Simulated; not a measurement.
## Molecular dynamics of BSiH6ClO (part 1 of 4)

System: BSiH6ClO.
Method: RKS BLYP-D4/def2-SVP.

It belongs to a series of runs on one base structure; here: dynamics from the highest image of the converged band. Figures and captions count atoms from 1; the log counts them from 0 in places.

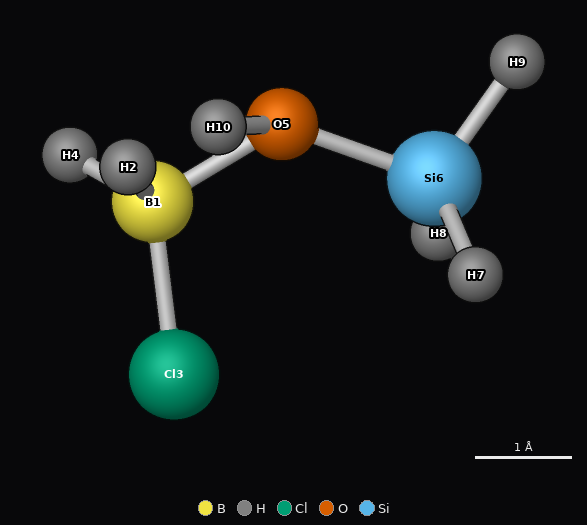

*The input geometry (ball-and-stick view, seen at a tilt; atoms are numbered from 1 in the order of the input).*

Input file
```yaml
crystal:
  periodic: [false, false, false]
  atoms:
    - { symbol: B, position_ang: [0.070435, 0.282397, 0.05283] }
    - { symbol: H, position_ang: [-0.431126, -0.660381, 0.92286] }
    - { symbol: Cl, position_ang: [1.638119, -0.325686, -0.645639] }
    - { symbol: H, position_ang: [-0.810411, 0.568512, -0.724292] }
    - { symbol: O, position_ang: [0.256442, 1.329111, 1.212018] }
    - { symbol: Si, position_ang: [1.689544, 2.130138, 1.722577] }
    - { symbol: H, position_ang: [2.703183, 1.153007, 2.228349] }
    - { symbol: H, position_ang: [2.227537, 2.924342, 0.578199] }
    - { symbol: H, position_ang: [1.250666, 3.029247, 2.83313] }
    - { symbol: H, position_ang: [-0.17569, 0.194611, 1.501766] }
basis:
  gaussian: { orbitals: def2-SVP }
hamiltonian:
  xc: blyp
  dispersion: d4
md:
  timestep: 0.5
  n_steps: 200
  ensemble: nve
  temperature: 300.0
  initial_velocities: maxwell_boltzmann
  seed: 8976
```

Machine: 2 threads of Arm Neoverse V1, 24 GiB of memory available, shared host.

Run as:
```bash
dft run input.yaml --threads 2 --pin off --max-ram 3072MiB --backend cpu --events-out ev --progress --plain --runs-dir out
```

Log
```
Engine: dft, aarch64-unknown-linux-gnu
Functional definition: BLYP
  parameter beta = 0.0042
  parameter a = 0.04918
  parameter b = 0.132
  parameter c = 0.2533
  parameter d = 0.349
  exchange = b88_x(beta = beta)
  correlation = lyp_c(a = a, b = b, c = c, d = d)
1036 factors; their error is unknown
mean field evaluation 1: about -23206.9049 eV, gradient 5.0e1 eV
mean field evaluation 2: about -23184.0772 eV, gradient 1.2e2 eV
mean field evaluation 4: about -23211.8841 eV, gradient 6.0e0 eV
mean field evaluation 8: about -23211.9240 eV, gradient 1.5e-1 eV
mean field evaluation 16: about -23211.9240 eV, gradient 2.4e-5 eV
mean field -23211.92402310 eV, -853.0224742418 hartree, gradient 2.4e-5 eV, S^2 0.000000; 0 other end points of the search recorded, 0 dependent functions left out
the calculation of the forces begins
reference -23211.92437698 eV, -853.0224872464 hartree; 25, 25 occupied and 69, 69 virtual orbitals, 1036 factors
md step     0: t =     0.00 fs  T =   300.0 K  F+E_penalty+E_count = -23212.38559170 eV  E_kin = 0.310224 eV  conserved = -23212.07536770 eV  (26 SCF iters)
these checks for a lower state are left out or cut short: starts, cluster_reference, orbital_swaps, neighbouring_geometries, increment
1036 factors; their error is unknown
mean field -23211.92051355 eV, -853.0223452683 hartree, gradient 9.2e-6 eV, S^2 0.000000; 0 other end points of the search recorded, 0 dependent functions left out
the calculation of the forces begins
reference -23211.92086721 eV, -853.0223582651 hartree; 25, 25 occupied and 69, 69 virtual orbitals, 1036 factors
md step     1: t =     0.50 fs  T =   296.1 K  F+E_penalty+E_count = -23212.38149416 eV  E_kin = 0.306167 eV  conserved = -23212.07532686 eV  (30 SCF iters, 3 dispersion substeps)
[... from here on the SCF iterations and repeated set-up lines of each step are left out, up to the last step ...]
md step     2: t =     1.00 fs  T =   284.8 K  F+E_penalty+E_count = -23212.36976422 eV  E_kin = 0.294535 eV  conserved = -23212.07522941 eV  (29 SCF iters, 3 dispersion substeps)
md step     3: t =     1.50 fs  T =   267.7 K  F+E_penalty+E_count = -23212.35190898 eV  E_kin = 0.276818 eV  conserved = -23212.07509048 eV  (30 SCF iters, 3 dispersion substeps)
md step     4: t =     2.00 fs  T =   246.7 K  F+E_penalty+E_count = -23212.33008158 eV  E_kin = 0.255154 eV  conserved = -23212.07492795 eV  (30 SCF iters, 3 dispersion substeps)
md step     5: t =     2.50 fs  T =   224.4 K  F+E_penalty+E_count = -23212.30680738 eV  E_kin = 0.232045 eV  conserved = -23212.07476227 eV  (30 SCF iters, 3 dispersion substeps)
md step     6: t =     3.00 fs  T =   203.1 K  F+E_penalty+E_count = -23212.28467457 eV  E_kin = 0.210061 eV  conserved = -23212.07461317 eV  (30 SCF iters, 3 dispersion substeps)
md step     7: t =     3.50 fs  T =   185.2 K  F+E_penalty+E_count = -23212.26603077 eV  E_kin = 0.191536 eV  conserved = -23212.07449492 eV  (30 SCF iters, 3 dispersion substeps)
md step     8: t =     4.00 fs  T =   172.4 K  F+E_penalty+E_count = -23212.25274118 eV  E_kin = 0.178324 eV  conserved = -23212.07441739 eV  (30 SCF iters, 3 dispersion substeps)
md step     9: t =     4.50 fs  T =   166.0 K  F+E_penalty+E_count = -23212.24604125 eV  E_kin = 0.171660 eV  conserved = -23212.07438140 eV  (30 SCF iters, 3 dispersion substeps)
md step    10: t =     5.00 fs  T =   166.5 K  F+E_penalty+E_count = -23212.24651968 eV  E_kin = 0.172140 eV  conserved = -23212.07438012 eV  (30 SCF iters, 3 dispersion substeps)
md step    11: t =     5.50 fs  T =   173.9 K  F+E_penalty+E_count = -23212.25422226 eV  E_kin = 0.179821 eV  conserved = -23212.07440130 eV  (30 SCF iters, 3 dispersion substeps)
md step    12: t =     6.00 fs  T =   188.0 K  F+E_penalty+E_count = -23212.26884287 eV  E_kin = 0.194412 eV  conserved = -23212.07443120 eV  (30 SCF iters, 3 dispersion substeps)
md step    13: t =     6.50 fs  T =   208.4 K  F+E_penalty+E_count = -23212.28994476 eV  E_kin = 0.215486 eV  conserved = -23212.07445875 eV  (30 SCF iters, 3 dispersion substeps)
md step    14: t =     7.00 fs  T =   234.7 K  F+E_penalty+E_count = -23212.31714635 eV  E_kin = 0.242667 eV  conserved = -23212.07447913 eV  (30 SCF iters, 3 dispersion substeps)
md step    15: t =     7.50 fs  T =   266.6 K  F+E_penalty+E_count = -23212.35020554 eV  E_kin = 0.275707 eV  conserved = -23212.07449843 eV  (30 SCF iters, 3 dispersion substeps)
md step    16: t =     8.00 fs  T =   304.0 K  F+E_penalty+E_count = -23212.38893628 eV  E_kin = 0.314399 eV  conserved = -23212.07453768 eV  (30 SCF iters, 3 dispersion substeps)
md step    17: t =     8.50 fs  T =   346.5 K  F+E_penalty+E_count = -23212.43292215 eV  E_kin = 0.358289 eV  conserved = -23212.07463296 eV  (27 SCF iters, 3 dispersion substeps)
md step    18: t =     9.00 fs  T =   392.9 K  F+E_penalty+E_count = -23212.48107739 eV  E_kin = 0.406256 eV  conserved = -23212.07482156 eV  (29 SCF iters, 3 dispersion substeps)
md step    19: t =     9.50 fs  T =   441.1 K  F+E_penalty+E_count = -23212.53124362 eV  E_kin = 0.456128 eV  conserved = -23212.07511512 eV  (30 SCF iters, 3 dispersion substeps)
md step    20: t =    10.00 fs  T =   488.1 K  F+E_penalty+E_count = -23212.58017398 eV  E_kin = 0.504732 eV  conserved = -23212.07544196 eV  (30 SCF iters, 3 dispersion substeps)
md step    21: t =    10.50 fs  T =   530.9 K  F+E_penalty+E_count = -23212.62460660 eV  E_kin = 0.549002 eV  conserved = -23212.07560455 eV  (29 SCF iters, 3 dispersion substeps)
md step    22: t =    11.00 fs  T =   569.2 K  F+E_penalty+E_count = -23212.66393027 eV  E_kin = 0.588567 eV  conserved = -23212.07536301 eV  (30 SCF iters, 3 dispersion substeps)
md step    23: t =    11.50 fs  T =   607.7 K  F+E_penalty+E_count = -23212.70312641 eV  E_kin = 0.628402 eV  conserved = -23212.07472411 eV  (29 SCF iters, 3 dispersion substeps)
md step    24: t =    12.00 fs  T =   655.5 K  F+E_penalty+E_count = -23212.75201822 eV  E_kin = 0.677817 eV  conserved = -23212.07420153 eV  (28 SCF iters, 3 dispersion substeps)
md step    25: t =    12.50 fs  T =   718.8 K  F+E_penalty+E_count = -23212.81781774 eV  E_kin = 0.743311 eV  conserved = -23212.07450698 eV  (27 SCF iters, 3 dispersion substeps)
md step    26: t =    13.00 fs  T =   792.9 K  F+E_penalty+E_count = -23212.89567593 eV  E_kin = 0.819931 eV  conserved = -23212.07574475 eV  (27 SCF iters, 3 dispersion substeps)
md step    27: t =    13.50 fs  T =   861.3 K  F+E_penalty+E_count = -23212.96780379 eV  E_kin = 0.890631 eV  conserved = -23212.07717283 eV  (27 SCF iters, 3 dispersion substeps)
md step    28: t =    14.00 fs  T =   905.1 K  F+E_penalty+E_count = -23213.01393885 eV  E_kin = 0.935993 eV  conserved = -23212.07794608 eV  (27 SCF iters, 3 dispersion substeps)
md step    29: t =    14.50 fs  T =   914.3 K  F+E_penalty+E_count = -23213.02328310 eV  E_kin = 0.945470 eV  conserved = -23212.07781261 eV  (27 SCF iters, 3 dispersion substeps)
md step    30: t =    15.00 fs  T =   891.0 K  F+E_penalty+E_count = -23212.99837391 eV  E_kin = 0.921317 eV  conserved = -23212.07705736 eV  (27 SCF iters, 3 dispersion substeps)
md step    31: t =    15.50 fs  T =   846.2 K  F+E_penalty+E_count = -23212.95117654 eV  E_kin = 0.875072 eV  conserved = -23212.07610454 eV  (27 SCF iters, 3 dispersion substeps)
md step    32: t =    16.00 fs  T =   794.5 K  F+E_penalty+E_count = -23212.89679704 eV  E_kin = 0.821527 eV  conserved = -23212.07527005 eV  (27 SCF iters, 3 dispersion substeps)
md step    33: t =    16.50 fs  T =   748.4 K  F+E_penalty+E_count = -23212.84859922 eV  E_kin = 0.773894 eV  conserved = -23212.07470501 eV  (28 SCF iters, 3 dispersion substeps)
md step    34: t =    17.00 fs  T =   716.8 K  F+E_penalty+E_count = -23212.81570198 eV  E_kin = 0.741256 eV  conserved = -23212.07444561 eV  (28 SCF iters, 3 dispersion substeps)
md step    35: t =    17.50 fs  T =   703.8 K  F+E_penalty+E_count = -23212.80227999 eV  E_kin = 0.727809 eV  conserved = -23212.07447098 eV  (28 SCF iters, 3 dispersion substeps)
md step    36: t =    18.00 fs  T =   708.9 K  F+E_penalty+E_count = -23212.80780581 eV  E_kin = 0.733060 eV  conserved = -23212.07474621 eV  (28 SCF iters, 3 dispersion substeps)
md step    37: t =    18.50 fs  T =   727.6 K  F+E_penalty+E_count = -23212.82759408 eV  E_kin = 0.752358 eV  conserved = -23212.07523653 eV  (26 SCF iters, 3 dispersion substeps)
md step    38: t =    19.00 fs  T =   751.9 K  F+E_penalty+E_count = -23212.85343398 eV  E_kin = 0.777545 eV  conserved = -23212.07588894 eV  (29 SCF iters, 3 dispersion substeps)
md step    39: t =    19.50 fs  T =   771.7 K  F+E_penalty+E_count = -23212.87460852 eV  E_kin = 0.798031 eV  conserved = -23212.07657796 eV  (29 SCF iters, 3 dispersion substeps)
md step    40: t =    20.00 fs  T =   776.6 K  F+E_penalty+E_count = -23212.88007865 eV  E_kin = 0.803034 eV  conserved = -23212.07704487 eV  (29 SCF iters, 3 dispersion substeps)
md step    41: t =    20.50 fs  T =   759.8 K  F+E_penalty+E_count = -23212.86262069 eV  E_kin = 0.785708 eV  conserved = -23212.07691271 eV  (29 SCF iters, 3 dispersion substeps)
md step    42: t =    21.00 fs  T =   723.8 K  F+E_penalty+E_count = -23212.82441757 eV  E_kin = 0.748496 eV  conserved = -23212.07592120 eV  (28 SCF iters, 3 dispersion substeps)
md step    43: t =    21.50 fs  T =   682.8 K  F+E_penalty+E_count = -23212.78041898 eV  E_kin = 0.706051 eV  conserved = -23212.07436773 eV  (28 SCF iters, 3 dispersion substeps)
md step    44: t =    22.00 fs  T =   657.7 K  F+E_penalty+E_count = -23212.75336969 eV  E_kin = 0.680124 eV  conserved = -23212.07324589 eV  (28 SCF iters, 3 dispersion substeps)
md step    45: t =    22.50 fs  T =   663.3 K  F+E_penalty+E_count = -23212.75940229 eV  E_kin = 0.685936 eV  conserved = -23212.07346621 eV  (28 SCF iters, 3 dispersion substeps)
md step    46: t =    23.00 fs  T =   696.7 K  F+E_penalty+E_count = -23212.79530566 eV  E_kin = 0.720449 eV  conserved = -23212.07485675 eV  (28 SCF iters, 3 dispersion substeps)
md step    47: t =    23.50 fs  T =   739.3 K  F+E_penalty+E_count = -23212.84089366 eV  E_kin = 0.764540 eV  conserved = -23212.07635407 eV  (28 SCF iters, 3 dispersion substeps)
md step    48: t =    24.00 fs  T =   770.6 K  F+E_penalty+E_count = -23212.87393447 eV  E_kin = 0.796825 eV  conserved = -23212.07710988 eV  (28 SCF iters, 3 dispersion substeps)
md step    49: t =    24.50 fs  T =   779.2 K  F+E_penalty+E_count = -23212.88273111 eV  E_kin = 0.805712 eV  conserved = -23212.07701899 eV  (28 SCF iters, 3 dispersion substeps)
md step    50: t =    25.00 fs  T =   765.8 K  F+E_penalty+E_count = -23212.86834055 eV  E_kin = 0.791913 eV  conserved = -23212.07642797 eV  (28 SCF iters, 3 dispersion substeps)
md step    51: t =    25.50 fs  T =   738.9 K  F+E_penalty+E_count = -23212.83983788 eV  E_kin = 0.764127 eV  conserved = -23212.07571112 eV  (28 SCF iters, 3 dispersion substeps)
md step    52: t =    26.00 fs  T =   709.4 K  F+E_penalty+E_count = -23212.80864895 eV  E_kin = 0.733551 eV  conserved = -23212.07509750 eV  (28 SCF iters, 3 dispersion substeps)
md step    53: t =    26.50 fs  T =   686.7 K  F+E_penalty+E_count = -23212.78481640 eV  E_kin = 0.710134 eV  conserved = -23212.07468264 eV  (28 SCF iters, 3 dispersion substeps)
md step    54: t =    27.00 fs  T =   677.7 K  F+E_penalty+E_count = -23212.77526672 eV  E_kin = 0.700771 eV  conserved = -23212.07449537 eV  (28 SCF iters, 3 dispersion substeps)
md step    55: t =    27.50 fs  T =   685.3 K  F+E_penalty+E_count = -23212.78318332 eV  E_kin = 0.708635 eV  conserved = -23212.07454852 eV  (28 SCF iters, 3 dispersion substeps)
md step    56: t =    28.00 fs  T =   708.7 K  F+E_penalty+E_count = -23212.80771845 eV  E_kin = 0.732860 eV  conserved = -23212.07485879 eV  (26 SCF iters, 3 dispersion substeps)
md step    57: t =    28.50 fs  T =   743.0 K  F+E_penalty+E_count = -23212.84374594 eV  E_kin = 0.768319 eV  conserved = -23212.07542686 eV  (28 SCF iters, 3 dispersion substeps)
md step    58: t =    29.00 fs  T =   779.2 K  F+E_penalty+E_count = -23212.88195900 eV  E_kin = 0.805780 eV  conserved = -23212.07617945 eV  (28 SCF iters, 3 dispersion substeps)
md step    59: t =    29.50 fs  T =   805.8 K  F+E_penalty+E_count = -23212.91019739 eV  E_kin = 0.833309 eV  conserved = -23212.07688797 eV  (28 SCF iters, 3 dispersion substeps)
md step    60: t =    30.00 fs  T =   812.2 K  F+E_penalty+E_count = -23212.91708448 eV  E_kin = 0.839926 eV  conserved = -23212.07715847 eV  (28 SCF iters, 3 dispersion substeps)
md step    61: t =    30.50 fs  T =   794.2 K  F+E_penalty+E_count = -23212.89791580 eV  E_kin = 0.821284 eV  conserved = -23212.07663151 eV  (28 SCF iters, 3 dispersion substeps)
md step    62: t =    31.00 fs  T =   758.4 K  F+E_penalty+E_count = -23212.85964844 eV  E_kin = 0.784228 eV  conserved = -23212.07542076 eV  (28 SCF iters, 3 dispersion substeps)
md step    63: t =    31.50 fs  T =   720.0 K  F+E_penalty+E_count = -23212.81891349 eV  E_kin = 0.744580 eV  conserved = -23212.07433367 eV  (28 SCF iters, 3 dispersion substeps)
md step    64: t =    32.00 fs  T =   692.7 K  F+E_penalty+E_count = -23212.79058939 eV  E_kin = 0.716332 eV  conserved = -23212.07425709 eV  (28 SCF iters, 3 dispersion substeps)
md step    65: t =    32.50 fs  T =   677.4 K  F+E_penalty+E_count = -23212.77570729 eV  E_kin = 0.700533 eV  conserved = -23212.07517433 eV  (28 SCF iters, 3 dispersion substeps)
md step    66: t =    33.00 fs  T =   662.9 K  F+E_penalty+E_count = -23212.76164359 eV  E_kin = 0.685443 eV  conserved = -23212.07620095 eV  (29 SCF iters, 3 dispersion substeps)
md step    67: t =    33.50 fs  T =   636.0 K  F+E_penalty+E_count = -23212.73419818 eV  E_kin = 0.657630 eV  conserved = -23212.07656844 eV  (29 SCF iters, 3 dispersion substeps)
md step    68: t =    34.00 fs  T =   592.2 K  F+E_penalty+E_count = -23212.68854696 eV  E_kin = 0.612359 eV  conserved = -23212.07618751 eV  (29 SCF iters, 3 dispersion substeps)
md step    69: t =    34.50 fs  T =   537.2 K  F+E_penalty+E_count = -23212.63092758 eV  E_kin = 0.555519 eV  conserved = -23212.07540896 eV  (29 SCF iters, 3 dispersion substeps)
md step    70: t =    35.00 fs  T =   482.7 K  F+E_penalty+E_count = -23212.57374566 eV  E_kin = 0.499133 eV  conserved = -23212.07461297 eV  (29 SCF iters, 3 dispersion substeps)
md step    71: t =    35.50 fs  T =   440.8 K  F+E_penalty+E_count = -23212.52983106 eV  E_kin = 0.455800 eV  conserved = -23212.07403102 eV  (29 SCF iters, 3 dispersion substeps)
md step    72: t =    36.00 fs  T =   420.6 K  F+E_penalty+E_count = -23212.50869751 eV  E_kin = 0.434939 eV  conserved = -23212.07375844 eV  (29 SCF iters, 3 dispersion substeps)
md step    73: t =    36.50 fs  T =   426.5 K  F+E_penalty+E_count = -23212.51486312 eV  E_kin = 0.441044 eV  conserved = -23212.07381943 eV  (29 SCF iters, 3 dispersion substeps)
md step    74: t =    37.00 fs  T =   457.6 K  F+E_penalty+E_count = -23212.54735872 eV  E_kin = 0.473147 eV  conserved = -23212.07421139 eV  (29 SCF iters, 3 dispersion substeps)
md step    75: t =    37.50 fs  T =   507.6 K  F+E_penalty+E_count = -23212.59977368 eV  E_kin = 0.524864 eV  conserved = -23212.07490965 eV  (26 SCF iters, 3 dispersion substeps)
md step    76: t =    38.00 fs  T =   565.7 K  F+E_penalty+E_count = -23212.66078377 eV  E_kin = 0.584959 eV  conserved = -23212.07582492 eV  (28 SCF iters, 3 dispersion substeps)
md step    77: t =    38.50 fs  T =   618.0 K  F+E_penalty+E_count = -23212.71576148 eV  E_kin = 0.639024 eV  conserved = -23212.07673733 eV  (28 SCF iters, 3 dispersion substeps)
md step    78: t =    39.00 fs  T =   651.0 K  F+E_penalty+E_count = -23212.75043379 eV  E_kin = 0.673183 eV  conserved = -23212.07725033 eV  (28 SCF iters, 3 dispersion substeps)
md step    79: t =    39.50 fs  T =   657.7 K  F+E_penalty+E_count = -23212.75700682 eV  E_kin = 0.680090 eV  conserved = -23212.07691657 eV  (28 SCF iters, 3 dispersion substeps)
md step    80: t =    40.00 fs  T =   643.0 K  F+E_penalty+E_count = -23212.74056603 eV  E_kin = 0.664915 eV  conserved = -23212.07565096 eV  (28 SCF iters, 3 dispersion substeps)
md step    81: t =    40.50 fs  T =   624.3 K  F+E_penalty+E_count = -23212.71970622 eV  E_kin = 0.645552 eV  conserved = -23212.07415440 eV  (28 SCF iters, 3 dispersion substeps)
md step    82: t =    41.00 fs  T =   621.3 K  F+E_penalty+E_count = -23212.71605053 eV  E_kin = 0.642480 eV  conserved = -23212.07357091 eV  (28 SCF iters, 3 dispersion substeps)
md step    83: t =    41.50 fs  T =   642.0 K  F+E_penalty+E_count = -23212.73817839 eV  E_kin = 0.663846 eV  conserved = -23212.07433242 eV  (28 SCF iters, 3 dispersion substeps)
md step    84: t =    42.00 fs  T =   676.8 K  F+E_penalty+E_count = -23212.77559801 eV  E_kin = 0.699908 eV  conserved = -23212.07569020 eV  (28 SCF iters, 3 dispersion substeps)
md step    85: t =    42.50 fs  T =   708.2 K  F+E_penalty+E_count = -23212.80894166 eV  E_kin = 0.732308 eV  conserved = -23212.07663361 eV  (28 SCF iters, 3 dispersion substeps)
md step    86: t =    43.00 fs  T =   722.9 K  F+E_penalty+E_count = -23212.82430647 eV  E_kin = 0.747503 eV  conserved = -23212.07680331 eV  (28 SCF iters, 3 dispersion substeps)
md step    87: t =    43.50 fs  T =   718.1 K  F+E_penalty+E_count = -23212.81900032 eV  E_kin = 0.742564 eV  conserved = -23212.07643617 eV  (28 SCF iters, 3 dispersion substeps)
md step    88: t =    44.00 fs  T =   698.9 K  F+E_penalty+E_count = -23212.79859795 eV  E_kin = 0.722701 eV  conserved = -23212.07589699 eV  (28 SCF iters, 3 dispersion substeps)
md step    89: t =    44.50 fs  T =   673.3 K  F+E_penalty+E_count = -23212.77161591 eV  E_kin = 0.696199 eV  conserved = -23212.07541737 eV  (28 SCF iters, 3 dispersion substeps)
md step    90: t =    45.00 fs  T =   648.6 K  F+E_penalty+E_count = -23212.74582955 eV  E_kin = 0.670744 eV  conserved = -23212.07508552 eV  (28 SCF iters, 3 dispersion substeps)
md step    91: t =    45.50 fs  T =   630.3 K  F+E_penalty+E_count = -23212.72668613 eV  E_kin = 0.651763 eV  conserved = -23212.07492320 eV  (28 SCF iters, 3 dispersion substeps)
md step    92: t =    46.00 fs  T =   620.7 K  F+E_penalty+E_count = -23212.71682486 eV  E_kin = 0.641883 eV  conserved = -23212.07494175 eV  (28 SCF iters, 3 dispersion substeps)
md step    93: t =    46.50 fs  T =   619.6 K  F+E_penalty+E_count = -23212.71584541 eV  E_kin = 0.640682 eV  conserved = -23212.07516348 eV  (28 SCF iters, 3 dispersion substeps)
md step    94: t =    47.00 fs  T =   623.2 K  F+E_penalty+E_count = -23212.72002098 eV  E_kin = 0.644421 eV  conserved = -23212.07560047 eV  (26 SCF iters, 3 dispersion substeps)
md step    95: t =    47.50 fs  T =   624.8 K  F+E_penalty+E_count = -23212.72225408 eV  E_kin = 0.646047 eV  conserved = -23212.07620685 eV  (28 SCF iters, 3 dispersion substeps)
md step    96: t =    48.00 fs  T =   615.3 K  F+E_penalty+E_count = -23212.71304943 eV  E_kin = 0.636246 eV  conserved = -23212.07680369 eV  (28 SCF iters, 3 dispersion substeps)
md step    97: t =    48.50 fs  T =   586.5 K  F+E_penalty+E_count = -23212.68354156 eV  E_kin = 0.606499 eV  conserved = -23212.07704304 eV  (28 SCF iters, 3 dispersion substeps)
md step    98: t =    49.00 fs  T =   536.1 K  F+E_penalty+E_count = -23212.63090768 eV  E_kin = 0.554377 eV  conserved = -23212.07653031 eV  (28 SCF iters, 3 dispersion substeps)
md step    99: t =    49.50 fs  T =   472.6 K  F+E_penalty+E_count = -23212.56396027 eV  E_kin = 0.488743 eV  conserved = -23212.07521748 eV  (28 SCF iters, 3 dispersion substeps)
```
